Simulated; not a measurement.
# Twisted Ti3C2O2 MXene bilayer, 38.21° (98 atoms): cheaper and dearer calculations compared

Aim: see how far forces and energy of twisted Ti3C2O2 MXene bilayer, 38.21° (98 atoms) move when the settings change, and what each change costs. A setting counts as converged where the r.m.s. difference of forces stays under 1 % of the r.m.s. force.

Main program and level: unnamed code; Kohn-Sham DFT, PBE+D3(BJ), PAW (set soft_2), plane waves.

### 1. The structure

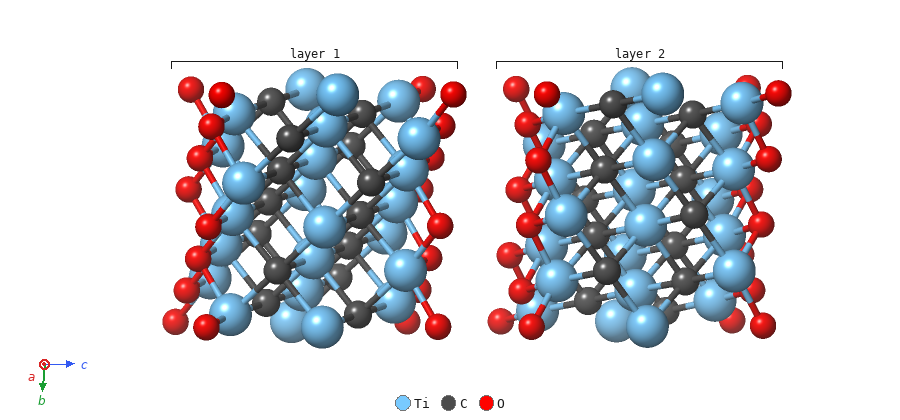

The cell as given, from the side, with the c axis across the page (titanium blue, carbon dark grey, oxygen red). Bonds to atoms that aren't drawn are left out. Some periodic images of atoms are drawn too.

The cell holds 98 atoms: 42 Ti, 28 C and 28 O. Cell: a = 8.043 Å, b = 8.043 Å, c = 30.600 Å, α = 90.0°, β = 90.0°, γ = 120.0°. It derives from Ti3C2O2 (Ti3C2O2 MXene). Ti3C2O2 MXene (a = 3.04 Å) under Ti3C2O2 MXene (a = 3.04 Å), bilayer, commensurate cell of 7 unit cells a layer, twist 38.21 deg; facing planes 2.8 Å apart; 14 Å of vacuum; layers as built, displaced by a Gaussian of 0.01 Å. Regions: layer 1, 49 atoms (21 Ti, 14 C and 14 O); layer 2, 49 atoms (21 Ti, 14 C and 14 O). Vacuum lies along c.

What the set-up can't give: Beside vacuum, support functions can miss their usual error bounds without a warning. The main run has no spin polarisation, so moments on Ti can't form in it, and no Hubbard term.

### 2. Plane-wave single point

This run is the reference for what follows, at a cutoff of 420 eV.

File input.yaml:

```yaml
crystal:
  lattice:
    - [8.0431, 0.0, 0.0]
    - [-4.02155, 6.96553, 0.0]
    - [0.0, 0.0, 30.6]
  atoms:
    - { symbol: Ti, position: [0.0008, 0.00038, 0.34156] }
    - { symbol: C, position: [0.18897, 0.23984, 0.38295] }
    - { symbol: C, position: [0.2382, 0.04744, 0.30037] }
    - { symbol: Ti, position: [0.23894, 0.04637, 0.42457] }
    - { symbol: Ti, position: [0.18834, 0.23883, 0.25786] }
    - { symbol: O, position: [0.00104, 2.0e-05, 0.45441] }
    - { symbol: O, position: [0.00016, 4.0e-05, 0.2286] }
    - { symbol: Ti, position: [0.14318, 0.42829, 0.34197] }
    - { symbol: C, position: [0.33454, 0.6657, 0.38233] }
    - { symbol: C, position: [0.38019, 0.47359, 0.29998] }
    - { symbol: Ti, position: [0.37985, 0.47633, 0.42485] }
    - { symbol: Ti, position: [0.33204, 0.66284, 0.25812] }
    - { symbol: O, position: [0.14217, 0.42798, 0.45432] }
    - { symbol: O, position: [0.14232, 0.42652, 0.22842] }
    - { symbol: Ti, position: [0.28335, 0.85671, 0.34167] }
    - { symbol: C, position: [0.47747, 0.09506, 0.38272] }
    - { symbol: C, position: [0.52635, 0.90657, 0.29971] }
    - { symbol: Ti, position: [0.52332, 0.90535, 0.4248] }
    - { symbol: Ti, position: [0.47465, 0.0937, 0.25787] }
    - { symbol: O, position: [0.28586, 0.85694, 0.45448] }
    - { symbol: O, position: [0.28855, 0.85816, 0.22875] }
    - { symbol: Ti, position: [0.42804, 0.2872, 0.34158] }
    - { symbol: C, position: [0.61804, 0.52655, 0.38302] }
    - { symbol: C, position: [0.66774, 0.33406, 0.30123] }
    - { symbol: Ti, position: [0.66555, 0.33273, 0.4245] }
    - { symbol: Ti, position: [0.61825, 0.52369, 0.2585] }
    - { symbol: O, position: [0.4274, 0.28497, 0.45451] }
    - { symbol: O, position: [0.42859, 0.28605, 0.22866] }
    - { symbol: Ti, position: [0.57015, 0.71202, 0.3414] }
    - { symbol: C, position: [0.76029, 0.95271, 0.38287] }
    - { symbol: C, position: [0.80905, 0.76098, 0.30015] }
    - { symbol: Ti, position: [0.80925, 0.76148, 0.42493] }
    - { symbol: Ti, position: [0.76072, 0.95132, 0.25852] }
    - { symbol: O, position: [0.57208, 0.71414, 0.45431] }
    - { symbol: O, position: [0.57419, 0.7152, 0.22907] }
    - { symbol: Ti, position: [0.71393, 0.14137, 0.34107] }
    - { symbol: C, position: [0.90477, 0.38007, 0.38269] }
    - { symbol: C, position: [0.95228, 0.189, 0.29964] }
    - { symbol: Ti, position: [0.95178, 0.19082, 0.42516] }
    - { symbol: Ti, position: [0.9061, 0.38189, 0.25846] }
    - { symbol: O, position: [0.71356, 0.14169, 0.45424] }
    - { symbol: O, position: [0.71226, 0.14296, 0.2293] }
    - { symbol: Ti, position: [0.85829, 0.57328, 0.34177] }
    - { symbol: C, position: [0.04736, 0.80893, 0.38305] }
    - { symbol: C, position: [0.09526, 0.61965, 0.30003] }
    - { symbol: Ti, position: [0.09456, 0.6184, 0.42503] }
    - { symbol: Ti, position: [0.04755, 0.80989, 0.258] }
    - { symbol: O, position: [0.85617, 0.56919, 0.45435] }
    - { symbol: O, position: [0.85751, 0.57071, 0.22842] }
    - { symbol: Ti, position: [0.85612, 0.2866, 0.65833] }
    - { symbol: C, position: [0.62054, 0.09764, 0.70046] }
    - { symbol: C, position: [0.66567, 0.33286, 0.61666] }
    - { symbol: Ti, position: [0.66629, 0.33206, 0.74251] }
    - { symbol: Ti, position: [0.61651, 0.09217, 0.57485] }
    - { symbol: O, position: [0.85588, 0.2847, 0.77024] }
    - { symbol: O, position: [0.8581, 0.28797, 0.54584] }
    - { symbol: Ti, position: [0.71489, 0.57192, 0.65898] }
    - { symbol: C, position: [0.4755, 0.38053, 0.70019] }
    - { symbol: C, position: [0.52316, 0.6192, 0.61674] }
    - { symbol: Ti, position: [0.52341, 0.6198, 0.74218] }
    - { symbol: Ti, position: [0.47664, 0.38081, 0.5752] }
    - { symbol: O, position: [0.71371, 0.56965, 0.77157] }
    - { symbol: O, position: [0.71283, 0.5696, 0.54536] }
    - { symbol: Ti, position: [0.4293, 0.14342, 0.65806] }
    - { symbol: C, position: [0.19286, 0.95418, 0.69969] }
    - { symbol: C, position: [0.23627, 0.18875, 0.61712] }
    - { symbol: Ti, position: [0.23799, 0.18888, 0.74105] }
    - { symbol: Ti, position: [0.18853, 0.95151, 0.57508] }
    - { symbol: O, position: [0.42866, 0.14393, 0.77137] }
    - { symbol: O, position: [0.43059, 0.14341, 0.54606] }
    - { symbol: Ti, position: [0.5694, 0.85511, 0.65801] }
    - { symbol: C, position: [0.33401, 0.66836, 0.69985] }
    - { symbol: C, position: [0.37724, 0.90512, 0.61787] }
    - { symbol: Ti, position: [0.38113, 0.90347, 0.74155] }
    - { symbol: Ti, position: [0.3348, 0.66824, 0.57527] }
    - { symbol: O, position: [0.57178, 0.85568, 0.77126] }
    - { symbol: O, position: [0.57227, 0.85766, 0.54653] }
    - { symbol: Ti, position: [0.28497, 0.42956, 0.65865] }
    [... 14 atom lines left out ...]
    - { symbol: C, position: [0.90426, 0.52218, 0.69982] }
    - { symbol: C, position: [0.95162, 0.76277, 0.61691] }
    - { symbol: Ti, position: [0.95278, 0.76412, 0.74103] }
    - { symbol: Ti, position: [0.90578, 0.52408, 0.57502] }
    - { symbol: O, position: [0.14187, 0.71328, 0.77138] }
    - { symbol: O, position: [0.14151, 0.71305, 0.54577] }
kpoints:
  mp_grid: { grid: [2, 2, 1] }
hamiltonian:
  xc: pbe
  dispersion: d3bj
scf:
  occupations: { method: gaussian, width: 0.025 }
output:
  forces: true
  populations: true
  dos:
    method: { smearing: { sigma: 0.15 } }
    de: 0.1
    projected:
      site_lists:
        C: [C]
        O: [O]
        Ti: [Ti]
        layer_1: [0, 1, 2, 3, 4, 5, 6, 7, 8, 9, 10, 11, 12, 13, 14, 15, 16, 17, 18, 19, 20, 21, 22, 23, 24, 25, 26, 27, 28, 29, 30, 31, 32, 33, 34, 35, 36, 37, 38, 39, 40, 41, 42, 43, 44, 45, 46, 47, 48]
        layer_2: [49, 50, 51, 52, 53, 54, 55, 56, 57, 58, 59, 60, 61, 62, 63, 64, 65, 66, 67, 68, 69, 70, 71, 72, 73, 74, 75, 76, 77, 78, 79, 80, 81, 82, 83, 84, 85, 86, 87, 88, 89, 90, 91, 92, 93, 94, 95, 96, 97]
  eigenvalues: true
  write_density: true
  write_potential: true
  volumetric_format: npy
```

Command:

```
dft run input.yaml --threads 8 --pin off --max-ram 15872MiB --backend cpu --events-out ev --progress --plain --runs-dir out
```

Numbers of over 12 decimals in the logs are rounded to 6 here.

The log of the run:

```text
Engine: dft, x86_64-unknown-linux-gnu
Pseudopotentials: kind: paw
Pseudopotential: Ti, paw, valence charge 12, recommended cutoff 420 eV (normal), Ti.paw
Pseudopotential: C, paw, valence charge 4, recommended cutoff 420 eV (normal), C.paw
Pseudopotential: O, paw, valence charge 6, recommended cutoff 420 eV (normal), O.paw
Functional definition: PBE
  parameter kappa = 0.804
  parameter beta = 0.066725
  exchange = pbe_x(kappa = kappa, mu = beta*pi^2/3)
  correlation = pbe_c(beta = beta)
Crystal: 98 atoms, lattice volume = 1714.348 Å³
Basis set: ecut = 420 eV, 33601 PW (Γ), exchange–correlation on 108×108×432 points (8 copies of the dense FFT grid, shifted against one another)
Bands: 490, of which v1, the nominal top of the filled ones, is band 392 counted from 1 (391 counted from 0)
Symmetry: 1 space group operations
Space group: P1 (ITA 1), of the structure as read, at distance tolerance 1.2e-4 Å
k-points: 4
Non-local potential: Ti, projectors of the file, l = 0: 3, l = 1: 2, l = 2: 3, l = 3: 1
Non-local potential: C, projectors of the file, l = 0: 2, l = 1: 2, l = 2: 1
Non-local potential: O, projectors of the file, l = 0: 2, l = 1: 2, l = 2: 1
PAW form: soft (Blöchl's): semilocal exchange-correlation on the pseudo side does not see the compensation charge
PAW one-centre angular grid: Ti, 590 points (default); XC on 64 Gauss nodes
PAW one-centre angular grid: C, 110 points (default); XC on 64 Gauss nodes
PAW one-centre angular grid: O, 110 points (default); XC on 64 Gauss nodes
Initial density: superposition of atomic densities (neutral atoms: chi_scale 0, normalization atom), corrected by the library's trained network
Initial wavefunctions: pseudopotential atomic-orbital guess
Functional: x = pbe(κ = 0.804, μ = 0.219515), c = pbe(β = 0.066725)
SCF iter   1: F=—  HF=-128027.066583 eV  |F-HF|=—  |Δ(HF+E_count)|=         —  Δρ=6.47e-3  dr2=3.31e0  ethr=1.77e-3  ⟨swp⟩=6.0  Hψ=7861  notcnv=0  defer=231
preconditioner: auto → LDOS  [insulator: Δε(μ)=0.424 eV  Ē_g=8.179 eV  σ=0.025 eV  W_gap=0.50  n_scr=352 (ndim 8)  ℏωp=19.0 eV  f_vac=0.401  D(μ)=61.35/eV (n_scr^D=486)  ε∞_Penn≈6.4  β→1.0]
SCF iter   2: F=—  HF=-128026.850441 eV  |F-HF|=—  |Δ(HF+E_count)|=   2.16e-1  Δρ=4.52e-3  dr2=7.64e-1  ethr=4.23e-4  ⟨swp⟩=2.0  Hψ=2298  notcnv=0  defer=348
SCF iter   3: F=—  HF=-128026.828921 eV  |F-HF|=—  |Δ(HF+E_count)|=   2.15e-2  Δρ=3.26e-3  dr2=6.24e-1  ethr=9.74e-5  ⟨swp⟩=2.0  Hψ=2955  notcnv=0  defer=348
SCF iter   4: F=—  HF=-128026.784444 eV  |F-HF|=—  |Δ(HF+E_count)|=   4.45e-2  Δρ=1.67e-3  dr2=7.86e-2  ethr=7.96e-5  ⟨swp⟩=2.0  Hψ=2420  notcnv=0  defer=348
SCF iter   5: F=—  HF=-128026.778585 eV  |F-HF|=—  |Δ(HF+E_count)|=   5.86e-3  Δρ=4.18e-4  dr2=1.18e-2  ethr=1.00e-5  ⟨swp⟩=3.0  Hψ=2634  notcnv=0  defer=348
SCF iter   6: F=—  HF=-128026.778619 eV  |F-HF|=—  |Δ(HF+E_count)|=   3.38e-5  Δρ=1.68e-4  dr2=3.99e-3  ethr=1.51e-6  ⟨swp⟩=2.0  Hψ=2462  notcnv=0  defer=348
SCF iter   7: F=—  HF=-128026.778577 eV  |F-HF|=—  |Δ(HF+E_count)|=   4.26e-5  Δρ=9.86e-5  dr2=1.57e-3  ethr=5.09e-7  ⟨swp⟩=2.0  Hψ=1895  notcnv=0  defer=348
SCF iter   8: F=—  HF=-128026.778585 eV  |F-HF|=—  |Δ(HF+E_count)|=   8.45e-6  Δρ=6.55e-5  dr2=3.26e-4  ethr=2.00e-7  ⟨swp⟩=2.0  Hψ=1764  notcnv=0  defer=348
SCF iter   9: F=—  HF=-128026.778602 eV  |F-HF|=—  |Δ(HF+E_count)|=   1.70e-5  Δρ=2.99e-5  dr2=2.65e-5  ethr=4.16e-8  ⟨swp⟩=2.0  Hψ=2018  notcnv=0  defer=348
SCF iter  10: F=—  HF=-128026.780491 eV  |F-HF|=—  |Δ(HF+E_count)|=   1.89e-3  Δρ=1.39e-5  dr2=6.64e-6  ethr=3.39e-9  ⟨swp⟩=2.0  Hψ=3354  notcnv=0  defer=348
SCF iter  11: F=—  HF=-128026.780490 eV  |F-HF|=—  |Δ(HF+E_count)|=   1.70e-7  Δρ=4.57e-6  dr2=7.51e-7  ethr=8.47e-10  ⟨swp⟩=3.0  Hψ=3119  notcnv=0  defer=348
SCF iter  12: F=—  HF=-128026.780491 eV  |F-HF|=—  |Δ(HF+E_count)|=   5.85e-7  Δρ=2.76e-6  dr2=3.05e-7  ethr=9.58e-11  ⟨swp⟩=2.8  Hψ=3034  notcnv=0  defer=348
SCF iter  13: F=—  HF=-128026.780491 eV  |F-HF|=—  |Δ(HF+E_count)|=   1.11e-7  Δρ=1.40e-6  dr2=1.15e-7  ethr=3.88e-11  ⟨swp⟩=2.0  Hψ=2968  notcnv=0  defer=348
SCF iter  14: F=-128026.780491 eV  HF=-128026.780491 eV  |F-HF|=3.11e-8  |Δ(HF+E_count)|=   2.25e-7  Δρ=7.77e-7  dr2=3.49e-8  ethr=1.28e-11  ⟨swp⟩=19.5  Hψ=15746  notcnv=0
SCF 1 converged in 14 iterations: F = -128026.780491 eV  dr2 = 3.49e-8
  greatest PAW one-centre occupation: 0.999 electrons in one spin orbital (limit 2), on the Ti atom at site 52 (counted from 0), in its partial waves of l = 0
WARN: The output density's exchange-correlation potential varies sharply where the density is thin. Do not read a vacuum level from v_tot or v_xc, or from such a field of the output density. On a cell that repeats whose density bears no net charge and no dipole along the vacuum's axis use v_es (v_loc + v_h of the components); [...]
SCF converged after 14 iterations
Free energy (F): -128026.780491 eV
Harris-Foulkes:  -128026.780491 eV  (|F-HF|=3.11e-8)
Internal energy: -128026.765444 eV  (E = F + TS)
E sigma→0 (E₀):  -128026.772968 eV
Entropy (-TS):   -0.015047 eV (-0.154 meV/atom)
Fermi energy:    5.101104 eV
--- Per-component energies (eV) ---
  E_band       = -11978.412520
  E_kinetic    = 18862.556080
  E_local      = -816062.715609  (includes V_loc(G=0)·N_el)
  E_nonlocal   = 2276.969755
  E_hartree    = 400348.228984
  E_xc         = -7573.201030
  E_vxc        = -9517.389965  (∫ρ·V_xc dr)
  E_paw        = -51118.121429  (= ΣΔE_a)
  E_vpaw       = -8234.360266  (= ΣTr[D̂ρ^β])
  E_aug_tail   = 0.075324  (compensation charges beyond the density's cutoff)
  E_ewald      = 325269.741624
  E_disp       = -30.299142  (pairwise vdW)
  E_smearing   = -0.015047  (= −TS)
  E_closure    = -0.000000  (closes the sum)
  Σ components = -128026.780491   (vs F -128026.780491, Δ=0.00e0)
--- Forces (eV/Å), atoms counted from 1 ---
  atom   1  Ti    -0.17791869    -0.01061869    -0.01254217
  atom   2  C      0.22165429    -0.19862385    -0.49599302
  atom   3  C     -0.08722874    -0.01499813     0.43420896
  atom   4  Ti    -0.16034192     0.20079725     0.31851071
  atom   5  Ti     0.32828933    -0.32147114    -0.04608491
  atom   6  O     -0.06059371    -0.03055645    -0.08512793
  atom   7  O      0.04483608    -0.04975560    -0.10800831
  atom   8  Ti    -0.15210026    -0.01836560    -0.20280044
  atom   9  C     -0.28900350     0.05655147    -0.17858076
  atom  10  C     -0.10615717     0.24903434     0.50489555
  atom  11  Ti     0.20754299    -0.02106923     0.26992466
  atom  12  Ti    -0.00931295     0.44932090    -0.01321829
  atom  13  O     -0.07683276     0.06627479     0.19144916
  atom  14  O     -0.04735900     0.18668112    -0.15969089
[...]
atom  97  O      0.02408800     0.11399929    -0.08524933
  atom  98  O      0.09217686     0.10297350    -0.17339003
  max |Σ_I F_I| component: 3.06e-4 eV/Å
--- Band table (eV) ---
  k-point 0: bands = ["-52.3349", "-52.3344", "-52.3326", "-52.3169", [... 474 levels ...], "7.8410", "7.8474", "7.9016", "7.9091", "7.9222", "7.9267", "7.9307", "7.9370", "7.9377", "7.9433", "7.9475", "7.9548"]
[...]
--- Löwdin populations: 98 sites ---
  site symbol       q [e]
     0     Ti     11.1424
     1      C      4.8466
     2      C      4.8496
[...]
97      O      6.6050
  spilling = 0.003375 (of n_electrons = 784.000000)
```

Elapsed: 44 s, on 8 threads of AMD EPYC 9R45 (Zen 5), shared host; peak memory 12 GiB.

The program notes that it cut back its work space to fit the memory limit and the exchange-correlation potential is rough where the density is thin.

Numbers from this run:

```
free energy                                   : -128026.7805 eV
free energy per atom                          : -1306.3957 eV/atom
SCF cycles                                    : 14
r.m.s. force component                        : 0.2412 eV/Å
longest force                                 : 0.9474 eV/Å
Fermi energy                                  : 5.101 eV
levels partly filled by over 2 per cent       : 7
potential in mid-vacuum, over the Fermi level : 6.048 eV
potential 4.5 Å over the upper face           : 6.057 eV
potential 4.5 Å under the lower face          : 6.042 eV
spilling of the projection                    : 0.003375
```

The r.m.s. force component of 0.24 eV/Å sets the scale for the differences below.

### 3. Support functions low

The cell is solved in localised support functions.

This step: Kohn-Sham DFT, PBE+D3(BJ), PAW (set soft_2), localised support functions (low).

input.yaml, the sections that differ from step 2:

```yaml
scf:
  occupations: { method: gaussian, width: 0.025 }
  eigensolver: { kind: { support_functions: { accuracy: low } } }
  mixing: { beta: 0.2 }
  max_iter: 150
output:
  forces: true
# crystal, kpoints, hamiltonian: as in step 2
```

The log of the run:

```text
Warning: scf.eigensolver.kind.support_functions: disabling space-group detection — the functions' gradient is summed over unrotated k-points, so no spatial operation reduces the k-mesh or symmetrises the density; time reversal is kept, so that k and −k are solved as one point where they differ and the mesh holds both, and exact exchange and, on two spinor components, a DFT+U term hold to it where the run has them: [...]
settings of this run that can trade accuracy for cost: scf.eigensolver.kind.support_functions; scf.eigensolver.kind.support_functions.accuracy: low [...]
[...]
Crystal: 98 atoms, lattice volume = 1714.348 Å³
Basis set: ecut = 420 eV, 33601 PW (Γ), exchange–correlation on 120×120×450 points (8 copies of the dense FFT grid, shifted against one another)
Bands: 471, of which v1, the nominal top of the filled ones, is band 392 counted from 1 (391 counted from 0)
Symmetry: 1 space group operations
k-points: 4
[...]
SCF iter   1: F=—  HF=-128136.898844 eV  |F-HF|=—  |Δ(HF+E_count)|=         —  Δρ=1.67e-1  dr2=5.99e2  ethr=1.00e-1
[...]
SCF iter  24: F=—  HF=-128027.149997 eV  |F-HF|=—  |Δ(HF+E_count)|=   5.41e-4  Δρ=4.57e-5  dr2=1.30e-3  ethr=3.14e-8  κ⁻¹=2.9e-7(r=7)
SCF iter  25: F=-128027.150462 eV  HF=-128027.150465 eV  |F-HF|=2.80e-6  |Δ(HF+E_count)|=   4.68e-4  Δρ=1.59e-5  dr2=7.72e-6  ethr=3.14e-8
SCF 1 converged in 25 iterations: F = -128027.165540 eV  dr2 = 7.72e-6
[...]
SCF converged after 25 iterations
Stability not checked: this state was not tested for a lower state beside it, because the mixer in use, unlike msr1, does not test its closes by its own steps (another_mixer; see scf.mixing.algorithm and scf.lower_state_search)
Free energy (F): -128027.165540 eV
[...]
Internal energy: -128027.150530 eV  (E = F + TS)
E sigma→0 (E₀):  -128027.158035 eV
Entropy (-TS):   -0.015010 eV (-0.153 meV/atom)
Fermi energy:    5.101870 eV
[...]
Σ components = -128027.165540   (vs F -128027.165540, Δ=0.00e0)
--- Forces (eV/Å), atoms counted from 1 ---
  atom   1  Ti    -0.17786259    -0.01086482    -0.01255160
  atom   2  C      0.22174070    -0.19864845    -0.49699079
  atom   3  C     -0.08729537    -0.01499911     0.43514674
  atom   4  Ti    -0.16061560     0.20059098     0.31599209
[...]
atom  98  O      0.09180873     0.10294823    -0.17292673
  max |Σ_I F_I| component: 4.43e-3 eV/Å
--- Band table (eV) ---
[...]
guard bands above this table: 68 of the run's 471 bands (output.publish_guard_bands: true publishes all)
[...]
```

Wall time 2 min (8 threads); peak memory 5.5 GiB; 15 min of CPU time.

The program notes that the band table was not solved further than the SCF left it and it switched symmetry off.

Keys that differ from the reference: support_functions.accuracy = "low", scf.max_iter = 150 and scf.mixing.beta = 0.2.

Forces differ from the reference by 0.87 meV/Å r.m.s., 0.36 % of their size, within a tolerance of 1 %; the energy by -3.9 meV/atom. It took 2 min and 25 cycles; the reference's time can't be set against it, since the two runs asked for unlike analyses.

(Part 1 of 3 ends here.)

[Logs are printed without paths, hosts, clocks, repeated set-up lines and the standing remarks that a program may print on its own settings, such as how far it seeks lower states.]

[Hosts, paths, dates, database ids (printed as entryN), source tags and the programs' standing remarks are cut or masked in the printed files.]
